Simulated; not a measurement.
# Mo3S6 sheet: levels of theory, part 2 of 2

Aim: for Mo3S6 sheet, compare levels of theory; the runs are relaxing the atoms and single point.

DFT PBE+D3(BJ), scalar-relativistic, plane waves, PAW, and further levels as typed in the inputs.

## 5. Single point: r2SCAN

It takes the final geometry of step 2.

Input file input.yaml:

```yaml
crystal:
  lattice:
    - [3.16, 0.0, 0.0]
    - [-1.58, 2.736640276, 0.0]
    - [0.0, 0.0, 31.43]
  atoms:
    - { symbol: S, position: [0.6666666667, 0.3333333333, 0.2577706744] }
    - { symbol: Mo, position: [0.3333333333, 0.6666666667, 0.3075561316] }
    - { symbol: S, position: [0.6666666667, 0.3333333333, 0.3572892838] }
    - { symbol: S, position: [0.3333333333, 0.6666666667, 0.4502900405] }
    - { symbol: Mo, position: [0.6666666667, 0.3333333333, 0.4999975374] }
    - { symbol: S, position: [0.3333333333, 0.6666666667, 0.5497050337] }
    - { symbol: S, position: [0.6666666667, 0.3333333333, 0.6427131917] }
    - { symbol: Mo, position: [0.3333333333, 0.6666666667, 0.692446329] }
    - { symbol: S, position: [0.6666666667, 0.3333333333, 0.7422317779] }
scf:
  occupations: { method: fixed }
  n_extra_bands: 6
output:
  eigenvalues: true
  write_density: true
  write_potential: true
  elf: true
  volumetric_format: npy
kpoints:
  mp_grid: { grid: [12, 12, 1] }
efield:
  axis: 3
  dipole_correction: true
hamiltonian:
  xc: r2scan
```

Run with:

```console
dft run input.yaml --threads 4 --pin off --max-ram 11264MiB --backend cpu --events-out ev --progress --plain --runs-dir out
```

Log:

```text
Warning: RAYON_NUM_THREADS=4 ignored (pool sized by the plan → 4); use --threads N
scf.n_extra_bands = 6 over 39 filled bands (N_el = 78.0): the run solves 45 bands
Engine: dft, x86_64-unknown-linux-gnu
Pseudopotentials: kind: paw
Pseudopotential: S, paw, valence charge 6, recommended cutoff 500 eV (meta_gga), S.paw
Pseudopotential: Mo, paw, valence charge 14, recommended cutoff 500 eV (meta_gga), Mo.paw
Functional definition: r2SCAN
  parameter k0 = 0.174
  parameter k1 = 0.065
  parameter a1 = 4.9479
  exchange = r2scan_x(k0 = k0, k1 = k1, a1 = a1)
  correlation = r2scan_c
Crystal: 9 atoms, lattice volume = 271.800 Å³
Basis set: ecut = 500 eV, 6835 PW (Γ), exchange–correlation on 96×96×960 points (64 copies of the dense FFT grid, shifted against one another)
Bands: 45, of which v1, the nominal top of the filled ones, is band 39 counted from 1 (38 counted from 0)
Symmetry: 6 space group operations
Space group: P3m1 (ITA 156), of the structure as read, at distance tolerance 6.5e-5 Å
k-points: 19 of 144 (time reversal used)
Non-local potential: S, projectors of the file, l = 0: 2, l = 1: 2, l = 2: 2
Non-local potential: Mo, projectors of the file, l = 0: 3, l = 1: 2, l = 2: 2, l = 3: 1
PAW form: soft (Blöchl's): semilocal exchange-correlation on the pseudo side does not see the compensation charge
PAW frozen core: S, regenerated for the run's functional (the file was generated under x = pbe(κ = 0.804, μ = 0.2195149727645171), c = pbe(β = 0.06672455060314922))
PAW frozen core: Mo, regenerated for the run's functional (the file was generated under x = pbe(κ = 0.804, μ = 0.2195149727645171), c = pbe(β = 0.06672455060314922))
PAW one-centre angular grid: S, 302 points (default); XC on 160 Gauss nodes
PAW one-centre angular grid: Mo, 590 points (default); XC on 160 Gauss nodes
Initial density: superposition of atomic densities (neutral atoms: chi_scale 0, normalization atom), corrected by the library's trained network
Initial wavefunctions: pseudopotential atomic-orbital guess
Functional: x = r2scan, c = r2scan; τ floored in thin density (d = 2e-4 eV/Å³)
SCF iter   1: F=—  HF=-20346.227561 eV  |F-HF|=—  |Δ(HF+E_count)|=         —  Δρ=8.01e-3  dr2=2.91e-1  dr2_τ=1.55e-1  ethr=1.77e-3  p=0.000 e·Å  D=1.95e-7 V/Å  ΔV_dip=-0.00 eV  dr2_dipole=1.10e-7  V_vac-E_F(+/−)=5.17/5.17 eV  ⟨swp⟩=6.2  Hψ=3689  notcnv=0  defer=62
efield: sawtooth ramp at fractional position 0.9500 (placed from the atoms, in the widest stretch of the axis that holds none; the zero of the levels goes with the place), width 0.1000; the density the first Hamiltonian is built on has a dipole p = 0.000 e·Å; the dipole correction subtracts the counter field D = 1.95e-7 V/Å, which shifts the + side's vacuum level by -0.00 eV against the − side's; the planar-averaged density in the ramp window peaks in size at 5.3e-5 e/Å³
preconditioner: auto → Resta (q_TF=auto, 2.216 Å⁻¹)  ε∞=5.3  [insulator: Δε(μ)=1.051 eV  Ē_g=7.991 eV  n_scr=22 (ndim 8)  ℏωp=16.6 eV  f_vac=0.416  ε∞_Penn≈5.3  vacuum switching on, ρ_ref=4.6e-3 e/Å³]
SCF iter   2: F=—  HF=-20346.347560 eV  |F-HF|=—  |Δ(HF+E_count)|=   1.20e-1  Δρ=4.29e-3  dr2=3.77e-2  dr2_τ=1.09e-2  ethr=3.73e-4  p=0.000 e·Å  D=3.82e-5 V/Å  ΔV_dip=-0.00 eV  dr2_dipole=6.87e-8  V_vac-E_F(+/−)=5.52/5.52 eV  ⟨swp⟩=3.0  Hψ=1588  notcnv=0  defer=63  κ⁻¹=1.0e0(r=1)
SCF iter   3: F=—  HF=-20346.351593 eV  |F-HF|=—  |Δ(HF+E_count)|=   4.03e-3  Δρ=2.54e-3  dr2=8.59e-3  dr2_τ=6.20e-4  ethr=4.83e-5  p=0.000 e·Å  D=1.45e-5 V/Å  ΔV_dip=-0.00 eV  dr2_dipole=4.64e-10  V_vac-E_F(+/−)=5.44/5.44 eV  ⟨swp⟩=2.5  Hψ=1317  notcnv=0  defer=76  κ⁻¹=2.8e-2(r=2)
SCF iter   4: F=—  HF=-20346.355808 eV  |F-HF|=—  |Δ(HF+E_count)|=   4.22e-3  Δρ=1.25e-3  dr2=1.59e-3  dr2_τ=1.06e-4  ethr=1.10e-5  p=0.000 e·Å  D=9.59e-6 V/Å  ΔV_dip=-0.00 eV  dr2_dipole=8.63e-10  V_vac-E_F(+/−)=5.46/5.46 eV  ⟨swp⟩=2.7  Hψ=1372  notcnv=0  defer=76  κ⁻¹=3.1e-3(r=3)
SCF iter   5: F=—  HF=-20346.357764 eV  |F-HF|=—  |Δ(HF+E_count)|=   1.96e-3  Δρ=2.28e-4  dr2=1.77e-4  dr2_τ=1.17e-5  ethr=2.04e-6  p=0.000 e·Å  D=2.67e-6 V/Å  ΔV_dip=-0.00 eV  dr2_dipole=6.00e-11  V_vac-E_F(+/−)=5.46/5.46 eV  ⟨swp⟩=2.6  Hψ=1645  notcnv=0  defer=76  κ⁻¹=5.1e-4(r=4)
SCF iter   6: F=—  HF=-20346.357813 eV  |F-HF|=—  |Δ(HF+E_count)|=   4.97e-5  Δρ=1.02e-4  dr2=2.55e-5  dr2_τ=1.04e-6  ethr=2.27e-7  p=0.000 e·Å  D=1.11e-6 V/Å  ΔV_dip=-0.00 eV  dr2_dipole=3.59e-14  V_vac-E_F(+/−)=5.47/5.47 eV  ⟨swp⟩=2.2  Hψ=1323  notcnv=0  defer=70  κ⁻¹=2.7e-5(r=5)
SCF iter   7: F=—  HF=-20346.357738 eV  |F-HF|=—  |Δ(HF+E_count)|=   7.57e-5  Δρ=2.95e-5  dr2=2.90e-6  dr2_τ=1.30e-7  ethr=3.27e-8  p=0.000 e·Å  D=6.94e-7 V/Å  ΔV_dip=-0.00 eV  dr2_dipole=5.58e-12  V_vac-E_F(+/−)=5.47/5.47 eV  ⟨swp⟩=2.5  Hψ=1717  notcnv=0  defer=56  κ⁻¹=4.1e-6(r=6)
SCF iter   8: F=—  HF=-20346.357739 eV  |F-HF|=—  |Δ(HF+E_count)|=   9.37e-7  Δρ=1.45e-5  dr2=5.00e-7  dr2_τ=2.29e-8  ethr=3.72e-9  p=0.000 e·Å  D=4.22e-7 V/Å  ΔV_dip=-0.00 eV  dr2_dipole=3.04e-13  V_vac-E_F(+/−)=5.47/5.47 eV  ⟨swp⟩=2.0  Hψ=1236  notcnv=0  defer=57  κ⁻¹=4.6e-7(r=7)
SCF iter   9: F=—  HF=-20346.357739 eV  |F-HF|=—  |Δ(HF+E_count)|=   4.47e-7  Δρ=4.46e-6  dr2=1.17e-7  dr2_τ=7.16e-9  ethr=1.28e-10  p=0.000 e·Å  D=1.80e-7 V/Å  ΔV_dip=-0.00 eV  dr2_dipole=1.41e-13  V_vac-E_F(+/−)=5.47/5.47 eV  ⟨swp⟩=11.8  Hψ=3238  notcnv=0  κ⁻¹=1.6e-7(r=8)
SCF iter  10: F=-20346.357739 eV  HF=-20346.357739 eV  |F-HF|=9.07e-9  |Δ(HF+E_count)|=   1.92e-8  Δρ=2.43e-6  dr2=2.52e-8  dr2_τ=1.10e-9  ethr=1.28e-10  p=0.000 e·Å  D=8.98e-8 V/Å  ΔV_dip=-0.00 eV  dr2_dipole=2.53e-15  V_vac-E_F(+/−)=5.47/5.47 eV  ⟨swp⟩=2.0  Hψ=1672  notcnv=0
SCF 1 converged in 10 iterations: F = -20346.357739 eV  dr2 = 2.52e-8
WARN: The output density's exchange-correlation potential varies sharply where the density is thin. Do not read a vacuum level from v_tot or v_xc, or from such a field of the output density. On a cell that repeats whose density bears no net charge and no dipole along the vacuum's axis use v_es (v_loc + v_h of the components); under efield.dipole_correction with no amplitude use v_es + v_field, which holds any external_charges[].barrier, or the levels of the report's work_function block, which leave it out; under a non-zero efield.amplitude the vacuum is tilted and has no level; on a cell that repeats and bears such a dipole with no correction it is tilted too, and efield.dipole_correction with no amplitude gives each side of its ramp a level where efield: is served; in a cell that repeats whose density bears a net charge (total_charge, or a fill off its count) it is curved and has none; of a slab under crystal.periodic whose density bears no net charge use v_es, which has a level on each side, short of where the two are joined; of another it falls or rises all the way out and has none; of a slab beside external_charges read slab_vacuum_level instead, which it has where they leave it neutral. The grid or the basis barely resolves most such structure, and the values can differ between equally converged runs; as a rule a tighter scf.convergence.dr2_threshold does not remove it. Where the density itself ripples (under the LDA too) a higher basis.ecutwfc lessens it. The files hold the spikes' plane waves up to the density's cutoff. Files: v_tot_of_output_density and the like, and their columns of v_z.tsv (output.write_potential); v_xc_of_output_density and the like, and their columns of v_comp_z.tsv (output.write_potential_components). Measured: with its Gaussian average of σ = 0.25 Å subtracted twice, the exchange-correlation potential is over 0.1 eV at 3284 of the grid points where the equally averaged density (valence and model cores) is under 1e-3 e/Å³, and 0.572 eV at the most among them, at an averaged density of 2.6e-9 e/Å³. The input density's (outcome.potential() and, of a run that writes arrays, v_tot and v_xc) is over 0.1 eV, so measured, at 511 points of its own thin density, 0.264 eV at the most. See output.write_potential in the manual, Limitations
SCF converged after 10 iterations
Stability not checked: this state was not tested for a lower state beside it, because the mixer in use, unlike msr1, does not test its closes by its own steps (another_mixer; see scf.mixing.algorithm and scf.lower_state_search)
Free energy (F): -20346.357739 eV
Harris-Foulkes:  -20346.357739 eV  (|F-HF|=9.07e-9)
Internal energy: -20346.357739 eV  (E = F + TS)
E sigma→0 (E₀):  -20346.357739 eV
Fermi energy:    4.131676 eV
Dipole field:    D = 0.000000 V/Å  (p = 0.000000 e·Å, saw-weighted, corrected)
Work function:   Φ+ = 5.4692 eV   Φ− = 5.4692 eV
Levels:          The Fermi level and band energies are counted from a zero that moves with the ramp; work functions are not
--- Per-component energies (eV) ---
  E_band       = -1044.256182
  E_kinetic    = 1965.645981
  E_local      = -70353.001585  (includes V_loc(G=0)·N_el)
  E_nonlocal   = 595.454302
  E_hartree    = 34235.806336
  E_xc         = -1088.409354
  E_vxc        = -1338.906273  (∫ρ·V_xc dr)
  E_paw        = -13307.553597  (= ΣΔE_a)
  E_vpaw       = -462.497909  (= ΣTr[D̂ρ^β])
  E_aug_tail   = 0.000024  (compensation charges beyond the density's cutoff)
  E_vtau       = 77.397583  (kinetic-family band-sum trace: ∫τ·v_τ [+ j·A + Jᵃ·Aᵃ] dr)
  E_efield     = 0.000000  (sawtooth field / dipole correction)
  E_vefield    = 0.000000  (∫n·V_field dr)
  E_ewald      = 27607.022366
  E_core_change = -1.322212  (= ΣΔE_core)
  E_smearing   = -0.000000  (= −TS)
  E_closure    = -0.000000  (closes the sum)
  Σ components = -20346.357739   (vs F -20346.357739, Δ=0.00e0)
--- Band table (eV; the first three rows and the last of 19) ---
  k-point 0: bands = ["-59.3472", "-59.3452", "-59.3452", "-32.7582", "-32.7554", "-32.7554", "-32.5212", "-32.5212", "-32.5175", "-32.5175", "-32.5175", "-32.5175", "-11.5439", "-11.4140", "-11.2940", "-10.2196", "-10.0058", "-9.8306", "-2.9436", "-2.5190", "-2.0626", "0.6969", "0.6969", "0.7153", "0.7192", "0.7192", "0.7213", "0.7213", "1.4827", "1.8434", "1.8434", "1.8777", "1.8777", "1.8924", "1.8924", "2.3819", "3.1558", "3.7851", "4.1317", "6.4197", "6.4197", "6.4398", "6.4398", "6.4575", "6.4575"]
  k-point 1: bands = ["-59.3442", "-59.3422", "-59.3422", "-32.7523", "-32.7495", "-32.7495", "-32.5506", "-32.5468", "-32.5468", "-32.5278", "-32.5241", "-32.5241", "-11.4334", "-11.3044", "-11.1848", "-10.1687", "-9.9606", "-9.7916", "-2.8204", "-2.3998", "-1.9423", "0.4516", "0.4549", "0.4858", "0.4892", "0.8080", "0.8320", "0.8359", "1.0360", "1.3780", "1.6680", "1.7045", "1.7211", "2.0045", "2.1561", "2.6261", "3.1461", "3.6800", "3.9317", "6.3294", "6.3425", "6.3530", "6.4108", "6.4404", "6.4425"]
  k-point 2: bands = ["-59.3360", "-59.3340", "-59.3340", "-32.7360", "-32.7333", "-32.7333", "-32.6303", "-32.6264", "-32.6264", "-32.5459", "-32.5422", "-32.5422", "-11.1182", "-10.9929", "-10.8751", "-10.0234", "-9.8323", "-9.6813", "-2.5034", "-2.1035", "-1.6545", "-0.1169", "-0.1152", "-0.0472", "-0.0044", "0.3991", "0.6480", "1.1128", "1.1413", "1.1560", "1.2596", "1.2987", "1.3161", "2.0298", "2.2478", "2.6467", "3.0206", "3.2744", "3.3552", "5.8485", "5.9906", "6.1552", "6.1787", "6.2607", "6.2642"]
  k-point 18: bands = ["-59.2963", "-59.2943", "-59.2943", "-32.8421", "-32.8377", "-32.8377", "-32.7930", "-32.7890", "-32.7890", "-32.6578", "-32.6553", "-32.6553", "-9.1224", "-9.1034", "-9.1032", "-9.0850", "-9.0515", "-9.0514", "-2.3393", "-2.2537", "-2.1870", "-1.5030", "-1.4581", "-1.4286", "-0.9495", "-0.8159", "-0.7156", "-0.4448", "-0.4024", "-0.2447", "0.2402", "0.3614", "0.5187", "1.1173", "1.2395", "1.2581", "3.3630", "3.4358", "3.5007", "5.2980", "5.3085", "5.3094", "6.2396", "6.6622", "7.0990"]
```

It took 49 s on 4 threads of Intel Xeon at 2.50GHz (Skylake/Cascade Lake), shared host; peak memory 1.2 GiB.

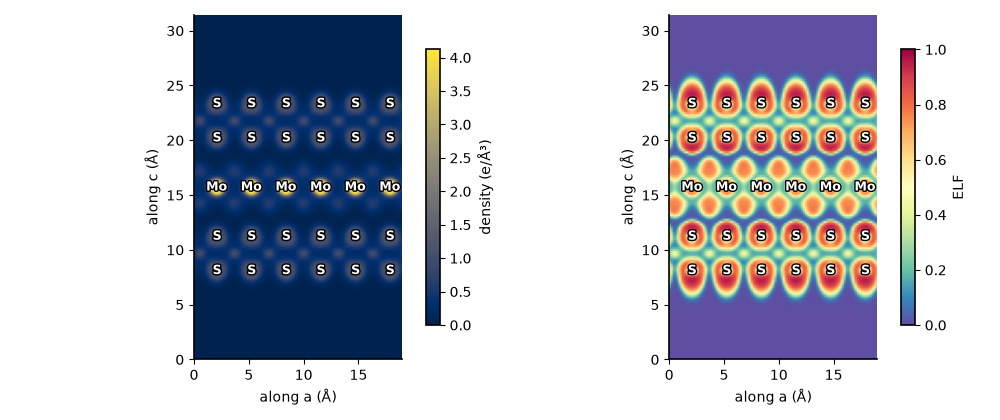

Density (left) and ELF (right) in a lattice plane of the grid's cell (edges 3.16 and 31.43 Å, at 0.333 of the third edge), which holds S and Mo. Only atoms in the plane are labelled; the density scale stops at 4.12 e/Å³. Both are smooth fields of the valence electrons: close to the nuclei they are not physical.

Maxima of ELF outside the ion cores: 0.96 beside S, off the lines to its neighbours, 0.9 Å from S; 0.87 on the S–Mo line, 0.8 Å from S; 0.86 in the shell around S, 0.8 Å from S.

## 6. Single point: PBE with spin-orbit coupling

It takes the final geometry of step 2.

input.yaml: that of step 5 with these lines changed.

```diff
@@ -20,6 +20,2 @@
   eigenvalues: true
-  write_density: true
-  write_potential: true
-  elf: true
-  volumetric_format: npy
 kpoints:
@@ -30,2 +26,6 @@
 hamiltonian:
-  xc: r2scan
+  xc: pbe
+  pseudopotentials: { kind: paw_fr }
+magnetization:
+  noncollinear: true
+  spin_orbit: true
```

Run with:

```console
dft run input.yaml --threads 4 --pin off --max-ram 11264MiB --backend cpu --events-out ev --progress --plain --runs-dir out
```

Log, cut to the lines that bear on the results:

```text
[...]
SCF converged after 14 iterations
Stability not checked: this state was not tested for a lower state beside it, because the mixer in use, unlike msr1, does not test its closes by its own steps (another_mixer; see scf.mixing.algorithm and scf.lower_state_search)
Magnetization: |M| = 0.0000 μB,  M = (+0.0000, +0.0000, +0.0000) μB
Absolute magnetization: 0.0000 μB (∫|m|)
  site 0: m = (+0.0000, +0.0000, +0.0000) μB, |m| = 0.0000 μB  (R = 0.99 Å)
  site 1: m = (+0.0000, +0.0000, +0.0000) μB, |m| = 0.0000 μB  (R = 0.99 Å)
  site 2: m = (+0.0000, +0.0000, +0.0000) μB, |m| = 0.0000 μB  (R = 0.99 Å)
  site 3: m = (+0.0000, +0.0000, +0.0000) μB, |m| = 0.0000 μB  (R = 0.99 Å)
  site 4: m = (+0.0000, +0.0000, +0.0000) μB, |m| = 0.0000 μB  (R = 0.99 Å)
  site 5: m = (+0.0000, +0.0000, +0.0000) μB, |m| = 0.0000 μB  (R = 0.99 Å)
  site 6: m = (+0.0000, +0.0000, +0.0000) μB, |m| = 0.0000 μB  (R = 0.99 Å)
  site 7: m = (+0.0000, +0.0000, +0.0000) μB, |m| = 0.0000 μB  (R = 0.99 Å)
  site 8: m = (+0.0000, +0.0000, +0.0000) μB, |m| = 0.0000 μB  (R = 0.99 Å)
Free energy (F): -20291.836135 eV
[...]
E sigma→0 (E₀):  -20291.836135 eV
Fermi energy:    4.271642 eV
Dipole field:    D = 0.000000 V/Å  (p = 0.000000 e·Å, saw-weighted, corrected)
Work function:   Φ+ = 5.2847 eV   Φ− = 5.2848 eV
Levels:          The Fermi level and band energies are counted from a zero that moves with the ramp; work functions are not
[...]
--- Band table (eV; the first three rows and the last of 19) ---
[...]
```

Run time: 2.1 min. Hardware: 4 threads of Intel Xeon at 2.50GHz (Skylake/Cascade Lake), shared host; peak memory 2.4 GiB.

## 7. The runs side by side

What follows sums up all 2 parts.

```
step                         level  energy (eV)  gap on the mesh (eV)     time
   2                    PBE+D3(BJ)   -20291.847                  1.00     76 s
   3                           LDA   -19754.484                  0.93     22 s
   4                           PBE   -20288.301                  1.00     24 s
   5                        r2SCAN   -20346.358                  1.11     49 s
   6  PBE with spin-orbit coupling   -20291.836                  0.99  2.1 min
```

Totals of different systems or levels have different zeros; only balanced differences at one level mean anything.

The gap on the mesh runs from 0.93 eV with LDA to 1.11 eV with r2SCAN.

These are semilocal Kohn-Sham gaps, which aren't the measured quantity. Such gaps usually fall short of the measured ones.
